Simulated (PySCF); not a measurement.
PH$_{3}$O$_{2}$: single-point calculation

System: PH$_{3}$O$_{2}$, SMILES O=[PH2]O.
Method: HF/6-31G*, RHF (PySCF 2.14.0).

The geometry comes from this level: GFN2-xTB.

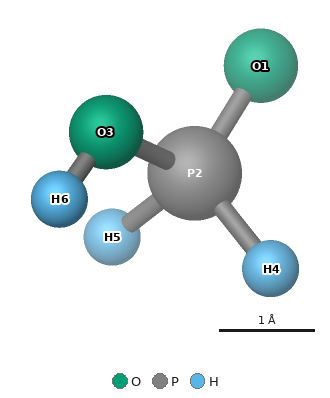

Figure 1. The input geometry (ball-and-stick view, seen at a tilt; atoms are numbered from 1 in the order of the input).

Input (run.py)
```python
from pyscf import gto
from rdkit import Chem

rd = Chem.MolFromMolFile('mol.sdf', removeHs=False, sanitize=False)
xyz = rd.GetConformer().GetPositions()
geom = [(a.GetSymbol(), tuple(x)) for a, x in zip(rd.GetAtoms(), xyz)]
for s, x in geom:
    print('%-2s %12.6f %12.6f %12.6f' % (s, *x))

mol = gto.Mole()
mol.atom = geom
mol.charge = 0
mol.max_memory = 1860
mol.verbose = 3
mol.basis = '6-31g*'
mol.build()

myscf = mol.RHF()
myscf.kernel()

etot = myscf.e_tot
print(f'total energy: {etot:.8f} hartree')
```

File mol.sdf
```

     RDKit          3D

  6  5  0  0  0  0  0  0  0  0999 V2000
   -0.2881   -1.5169   -0.9086 O   0  0  0  0  0  0  0  0  0  0  0  0
   -0.1619   -0.1801   -0.3715 P   0  0  0  0  0  5  0  0  0  0  0  0
    0.5355   -0.1851    1.0669 O   0  0  0  0  0  0  0  0  0  0  0  0
   -1.3513    0.5063   -0.1566 H   0  0  0  0  0  0  0  0  0  0  0  0
    0.6162    0.7035   -1.1105 H   0  0  0  0  0  0  0  0  0  0  0  0
    0.6496    0.6723    1.4802 H   0  0  0  0  0  0  0  0  0  0  0  0
  2  1  2  0
  3  2  1  0
  4  2  1  0
  5  2  1  0
  6  3  1  0
M  END
$$$$
```

Machine: 1 thread of Arm Neoverse V1, 24 GiB of memory available, shared host.

Launch command:
```bash
OMP_NUM_THREADS=1 python run.py
```

Log
```
O     -0.288100    -1.516900    -0.908600
P     -0.161900    -0.180100    -0.371500
O      0.535500    -0.185100     1.066900
H     -1.351300     0.506300    -0.156600
H      0.616200     0.703500    -1.110500
H      0.649600     0.672300     1.480200
converged SCF energy = -492.198720484013
total energy: -492.19872048 hartree
```

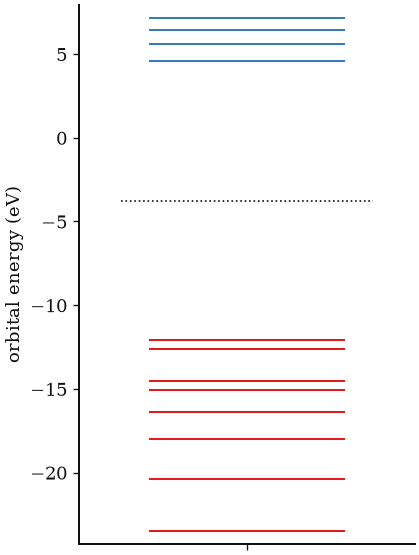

Figure 2. Orbital energies near the frontier; the dotted line parts filled from empty levels, and levels within 0.02 eV of each other stand side by side. Highest filled −12.11 eV, lowest empty 4.60 eV, 16.71 eV apart.

Key numbers

- outcome: converged
- total energy: −492.198720 hartree
- basis functions: 52
- HOMO: −12.11 eV
- LUMO: 4.60 eV
- dipole moment: 5.57 D
- wall time: 1.1 s
- peak memory: 0.15 GiB

Settings chosen away from the usual ones: tied set to false; basis set to 6-31G* (from cc-pV(D+d)Z).
